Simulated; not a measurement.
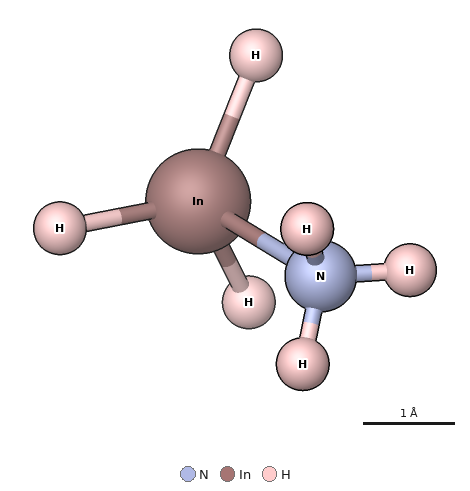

The input geometry (ball-and-stick view, seen at a tilt). Sticks mark near contacts. Bond lengths as drawn: H–In 1.74 Å, H–N 1.02 Å and In–N 2.39 Å.

# Run report: InNH₆, nudged elastic band

- system: InNH₆
- method: RKS r2SCAN/def2-mTZVP

One setting was made poor on purpose. It belongs to a series of runs on one base structure; here: band between the two ends.

### Input
```yaml
crystal:
  periodic: [false, false, false]
  atoms:
    - { symbol: "N", position_ang: [-0.528193, 0.145362, -0.98403] }
    - { symbol: In, position_ang: [0.617217, -0.178539, 1.087684] }
    - { symbol: H, position_ang: [0.063329, -0.079559, -1.780047] }
    - { symbol: H, position_ang: [-1.356639, -0.440874, -1.048018] }
    - { symbol: H, position_ang: [-0.831373, 1.109574, -1.095927] }
    - { symbol: H, position_ang: [-0.702586, 0.311534, 2.112692] }
    - { symbol: H, position_ang: [0.927735, -1.878759, 0.875012] }
    - { symbol: H, position_ang: [1.902708, 0.954262, 0.776734] }
basis:
  gaussian: { orbitals: def2-mTZVP }
hamiltonian:
  xc: r2scan
neb:
  order_check: false
  images: 5
  f_tol: 0.5
  max_iterations: 60
  final_atoms:
    - { symbol: "N", position_ang: [-0.52806062, 0.14512926, -0.98357778] }
    - { symbol: In, position_ang: [0.61552506, -0.17749734, 1.08890105] }
    - { symbol: H, position_ang: [-1.17071067, -0.61806441, -1.17944048] }
    - { symbol: H, position_ang: [-1.07098698, 1.00479493, -0.98338922] }
    - { symbol: H, position_ang: [0.12269769, 0.19928793, -1.76296944] }
    - { symbol: H, position_ang: [-0.80457986, -0.18716055, 2.09775429] }
    - { symbol: H, position_ang: [1.35271522, -1.69718472, 0.66227701] }
    - { symbol: H, position_ang: [1.57559816, 1.2736959, 1.00454457] }
  initial_path:
    images:
      - { positions_ang: [[-0.528193, 0.145362, -0.98403], [0.617217, -0.178539, 1.087684], [0.063329, -0.079559, -1.780047], [-1.356639, -0.440874, -1.048018], [-0.831373, 1.109574, -1.095927], [-0.702586, 0.311534, 2.112692], [0.927735, -1.878759, 0.875012], [1.902708, 0.954262, 0.776734]] }
      - { positions_ang: [[-0.52856207, 0.1324923, -0.97859488], [0.5589726, -0.1688076, 1.00147161], [-0.09978986, -0.26537444, -1.73370201], [-1.40521121, -0.2099838, -0.97793054], [-0.61080835, 1.07579364, -1.22351823], [-0.71177475, 0.1820229, 2.1436103], [1.05050415, -1.83491287, 0.85167195], [1.83886749, 1.03177087, 0.8610918]] }
      - { positions_ang: [[-0.52893114, 0.1196226, -0.97315977], [0.5007282, -0.1590762, 0.91525923], [-0.26290872, -0.45118987, -1.68735701], [-1.45378341, 0.02090639, -0.90784308], [-0.39024371, 1.04201328, -1.35110947], [-0.7209635, 0.05251181, 2.17452859], [1.1732733, -1.79106675, 0.8283319], [1.77502698, 1.10927974, 0.94544961]] }
      - { positions_ang: [[-0.52930021, 0.1067529, -0.96772465], [0.4424838, -0.1493448, 0.82904684], [-0.42602757, -0.63700531, -1.64101202], [-1.50235562, 0.25179659, -0.83775562], [-0.16967906, 1.00823293, -1.4787007], [-0.73015226, -0.07699929, 2.20544689], [1.29604245, -1.74722062, 0.80499184], [1.71118647, 1.18678861, 1.02980741]] }
      - { positions_ang: [[-0.52888701, 0.11954502, -0.97300903], [0.50016422, -0.15872898, 0.91566491], [-0.67425527, -0.63069168, -1.48715484], [-1.35856607, 0.50279604, -0.88630015], [-0.07222014, 0.73858459, -1.57345695], [-0.75496146, -0.11371971, 2.16954936], [1.31493337, -1.73054199, 0.75742023], [1.66599036, 1.2157577, 1.02138646]] }
      - { positions_ang: [[-0.52847382, 0.13233714, -0.97829341], [0.55784464, -0.16811316, 1.00228298], [-0.92248297, -0.62437804, -1.33329766], [-1.21477652, 0.75379549, -0.93484468], [0.02523877, 0.46893626, -1.66821319], [-0.77977066, -0.15044013, 2.13365183], [1.3338243, -1.71386336, 0.70984862], [1.62079426, 1.2447268, 1.01296551]] }
      - { positions_ang: [[-0.52806062, 0.14512926, -0.98357778], [0.61552506, -0.17749734, 1.08890105], [-1.17071067, -0.61806441, -1.17944048], [-1.07098698, 1.00479493, -0.98338922], [0.12269769, 0.19928793, -1.76296944], [-0.80457986, -0.18716055, 2.09775429], [1.35271522, -1.69718472, 0.66227701], [1.57559816, 1.2736959, 1.00454457]] }
```

Machine: 1 thread of Arm Neoverse V1, 24 GiB of memory available, shared host.

Run as:
```bash
dft run input.yaml --threads 1 --pin off --max-ram 2048MiB --backend cpu --events-out ev --progress --plain --runs-dir out
```

### Log
```
Engine: dft, aarch64-unknown-linux-gnu
Functional definition: r2SCAN
  parameter k0 = 0.174
  parameter k1 = 0.065
  parameter a1 = 4.9479
  exchange = r2scan_x(k0 = k0, k1 = k1, a1 = a1)
  correlation = r2scan_c
766 factors; their error is unknown
mean field evaluation 1: about -6756.1033 eV, gradient 5.9e1 eV
mean field evaluation 2: about -6745.6085 eV, gradient 8.6e1 eV
mean field evaluation 4: about -6762.6322 eV, gradient 1.5e0 eV
mean field evaluation 8: about -6762.6414 eV, gradient 2.0e-2 eV
mean field evaluation 16: about -6762.6241 eV, gradient 5.6e-5 eV
mean field -6762.62409246 eV, -248.5218515268 hartree, gradient 5.6e-5 eV, S^2 0.000000; 0 other end points of the search recorded, 0 dependent functions left out
the calculation of the forces begins
reference -6762.62411246 eV, -248.5218522618 hartree; 17, 17 occupied and 56, 56 virtual orbitals, 766 factors
766 factors; their error is unknown
mean field evaluation 32: about -6762.6241 eV, gradient 4.4e-5 eV
mean field -6762.62409484 eV, -248.5218516143 hartree, gradient 4.4e-5 eV, S^2 0.000000; 0 other end points of the search recorded, 0 dependent functions left out
[... from here on the field's lines of each further geometry are left out, up to the last ...]
NEB iter   1: max|band force component| = 5.292e0 eV/Å  barrier→ = 0.9077 eV  barrier← = 0.9077 eV  Δτ_max = 0.2000 Å  (174 SCF iters)
NEB iter   2: max|band force component| = 1.448e0 eV/Å  barrier→ = 0.1484 eV  barrier← = 0.1484 eV  Δτ_max = 0.1329 Å  (142 SCF iters)
the calculation of the forces begins
reference -6762.61544308 eV, -248.5215336678 hartree; 17, 17 occupied and 56, 56 virtual orbitals, 766 factors
766 factors; their error is unknown
mean field evaluation 256: about -6762.6134 eV, gradient 1.4e-1 eV
mean field -6762.59707008 eV, -248.5208584726 hartree, gradient 1.8e-5 eV, S^2 0.000000; 1 other end points of the search recorded, 0 dependent functions left out
the calculation of the forces begins
reference -6762.59708954 eV, -248.5208591876 hartree; 17, 17 occupied and 56, 56 virtual orbitals, 766 factors
NEB iter   3: max|band force component| = 4.823e-1 eV/Å  barrier→ = 0.0270 eV  barrier← = 0.0270 eV  CI = image 3  Δτ_max = 0.0000 Å  (264 SCF iters)
```

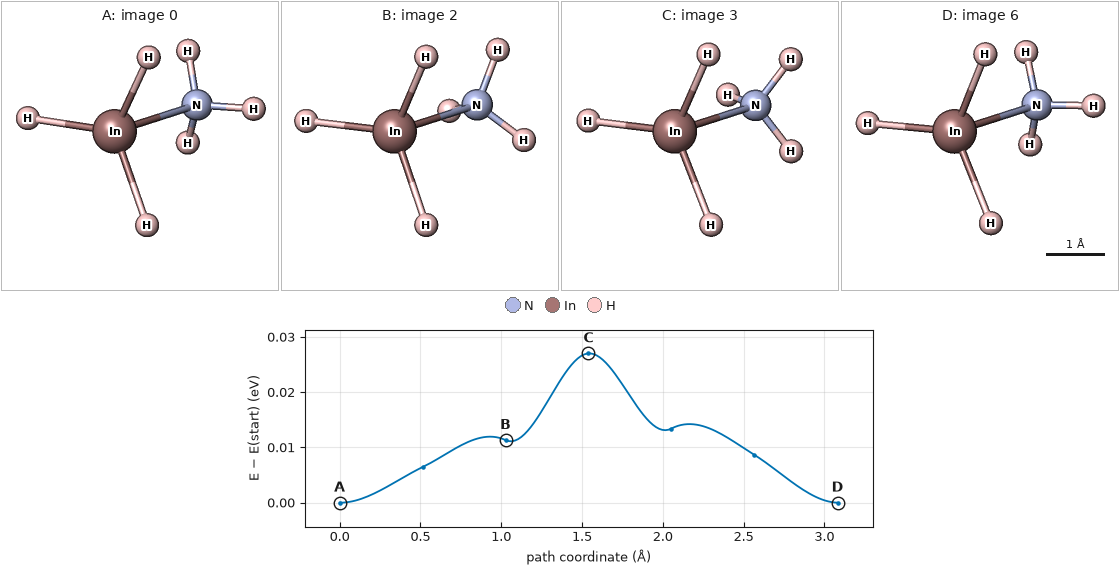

Images of the last band (counted from 0; ball-and-stick, seen at a tilt) above the energy along the path; the line is a cubic interpolation that uses the forces. The highest image is number 3, 0.027 eV above the start and 0.027 eV above the end (the climbing image); start and end have the same energy. The path is 3.08 Å long. The band converged in 3 iterations.

```
Total energy: -6762.59708954 eV, -248.5208591876 hartree
Atom 0 at    -0.516149     0.148197    -0.938615 Å, force    -0.151202     0.073331    -0.482396 eV/Å
Atom 1 at     0.617968    -0.175064     1.084204 Å, force    -0.013021    -0.049252     0.094565 eV/Å
Atom 2 at    -0.361067    -0.652163    -1.548177 Å, force    -0.035165    -0.017956     0.031774 eV/Å
Atom 3 at    -1.523577     0.265039    -0.854404 Å, force     0.015720    -0.045747     0.085035 eV/Å
Atom 4 at    -0.175461     0.961524    -1.447254 Å, force     0.037733     0.016597     0.065494 eV/Å
Atom 5 at    -0.803868    -0.065532     2.095932 Å, force     0.103314    -0.014147     0.035519 eV/Å
Atom 6 at     1.210578    -1.767020     0.645031 Å, force     0.021181     0.120213     0.096832 eV/Å
Atom 7 at     1.643773     1.228020     0.907383 Å, force     0.021440    -0.083040     0.073177 eV/Å
Dipole moment:    -0.475518     0.141475    -0.885949 e Å
this run last wrote the band of iteration 3 to [file]
```

### The last band as extended XYZ (Å, eV, eV/Å)
```
8
Properties=species:S:1:pos:R:3:forces:R:3 image=0 energy=-6762.62409
N    -0.5282    0.1454   -0.9840    0.0016   0.0000   0.0042
In    0.6172   -0.1785    1.0877    0.0017   0.0004   0.0022
H     0.0633   -0.0796   -1.7800   -0.0034   0.0008   0.0019
H    -1.3566   -0.4409   -1.0480    0.0017   0.0020  -0.0031
H    -0.8314    1.1096   -1.0959    0.0006  -0.0037  -0.0020
H    -0.7026    0.3115    2.1127   -0.0048   0.0014   0.0023
H     0.9277   -1.8788    0.8750   -0.0006  -0.0046  -0.0030
H     1.9027    0.9543    0.7767    0.0032   0.0039  -0.0026
8
Properties=species:S:1:pos:R:3:forces:R:3 image=1 energy=-6762.61763
N    -0.5381    0.1431   -1.0056    0.0712   0.0490   0.0615
In    0.6138   -0.1765    1.0881    0.0327  -0.0191   0.0335
H    -0.0638   -0.3069   -1.7849    0.0048  -0.0229   0.0367
H    -1.4859   -0.2232   -0.9755   -0.0060  -0.0049  -0.0007
H    -0.6029    1.1333   -1.2304   -0.0243  -0.0180   0.0146
H    -0.7229    0.1746    2.1483   -0.0325   0.0216  -0.0528
H     1.0550   -1.8431    0.8504   -0.0165  -0.0199  -0.0474
H     1.8370    1.0418    0.8537   -0.0294   0.0141  -0.0453
8
Properties=species:S:1:pos:R:3:forces:R:3 image=2 energy=-6762.61277
N    -0.5373    0.1452   -0.9995    0.1151   0.1545  -0.0364
In    0.6103   -0.1769    1.0762    0.0887  -0.0047   0.1438
H    -0.2313   -0.5027   -1.7184    0.0394  -0.1065  -0.0224
H    -1.5397    0.0308   -0.9008   -0.1377  -0.0387   0.0398
H    -0.3814    1.0811   -1.3687    0.0015  -0.0080   0.0602
H    -0.7534    0.0463    2.1431   -0.0074   0.0225  -0.0766
H     1.1619   -1.8080    0.8009   -0.0252   0.0180  -0.0604
H     1.7631    1.1272    0.9113   -0.0744  -0.0371  -0.0482
8
Properties=species:S:1:pos:R:3:forces:R:3 image=3 energy=-6762.59707
N    -0.5161    0.1482   -0.9386   -0.1512   0.0733  -0.4824
In    0.6180   -0.1751    1.0842   -0.0130  -0.0493   0.0946
H    -0.3611   -0.6522   -1.5482   -0.0352  -0.0180   0.0318
H    -1.5236    0.2650   -0.8544    0.0157  -0.0457   0.0850
H    -0.1755    0.9615   -1.4473    0.0377   0.0166   0.0655
H    -0.8039   -0.0655    2.0959    0.1033  -0.0141   0.0355
H     1.2106   -1.7670    0.6450    0.0212   0.1202   0.0968
H     1.6438    1.2280    0.9074    0.0214  -0.0830   0.0732
8
Properties=species:S:1:pos:R:3:forces:R:3 image=4 energy=-6762.61069
N    -0.5318    0.1502   -1.0000    0.1044   0.1270  -0.0103
In    0.6082   -0.1777    1.0768    0.1133   0.0123   0.1553
H    -0.6580   -0.7185   -1.5044   -0.0089  -0.2131  -0.0671
H    -1.4539    0.5458   -0.8628   -0.1944   0.0568   0.0947
H    -0.0409    0.7828   -1.6261    0.1033   0.0153   0.0230
H    -0.7826   -0.1177    2.1335    0.0063   0.0196  -0.0937
H     1.2966   -1.7451    0.7322   -0.0378   0.0426  -0.0574
H     1.6547    1.2232    0.9949   -0.0862  -0.0606  -0.0445
8
Properties=species:S:1:pos:R:3:forces:R:3 image=5 energy=-6762.61542
N    -0.5388    0.1415   -1.0071    0.0840   0.0815   0.1129
In    0.6122   -0.1762    1.0862    0.0470  -0.0248   0.0663
H    -0.9465   -0.7122   -1.3730   -0.0229  -0.1178  -0.0054
H    -1.2936    0.8130   -0.9089   -0.0811   0.0532   0.0395
H     0.0840    0.5065   -1.7215    0.0744  -0.0084  -0.0345
H    -0.7790   -0.1503    2.1359   -0.0313   0.0213  -0.0637
H     1.3288   -1.7216    0.7225   -0.0164   0.0013  -0.0573
H     1.6250    1.2424    1.0100   -0.0537  -0.0063  -0.0578
8
Properties=species:S:1:pos:R:3:forces:R:3 image=6 energy=-6762.62410
N    -0.5281    0.1451   -0.9836    0.0044  -0.0014   0.0067
In    0.6155   -0.1775    1.0889    0.0024  -0.0005   0.0021
H    -1.1707   -0.6181   -1.1794   -0.0033  -0.0010  -0.0021
H    -1.0710    1.0048   -0.9834   -0.0030   0.0027  -0.0013
H     0.1227    0.1993   -1.7630   -0.0001   0.0002  -0.0033
H    -0.8046   -0.1872    2.0978    0.0012   0.0002  -0.0037
H     1.3527   -1.6972    0.6623   -0.0004   0.0015   0.0013
H     1.5756    1.2737    1.0045   -0.0013  -0.0017   0.0003
```

### Summary

- outcome: converged
- highest image above the start: 0.027 eV
- highest image above the end: 0.027 eV
- wall time: 77 s
- peak memory: 0.13 GiB

### Remarks

A deliberately poor setting: loose force. Whether the highest image is a saddle point, and of what order, was not checked.
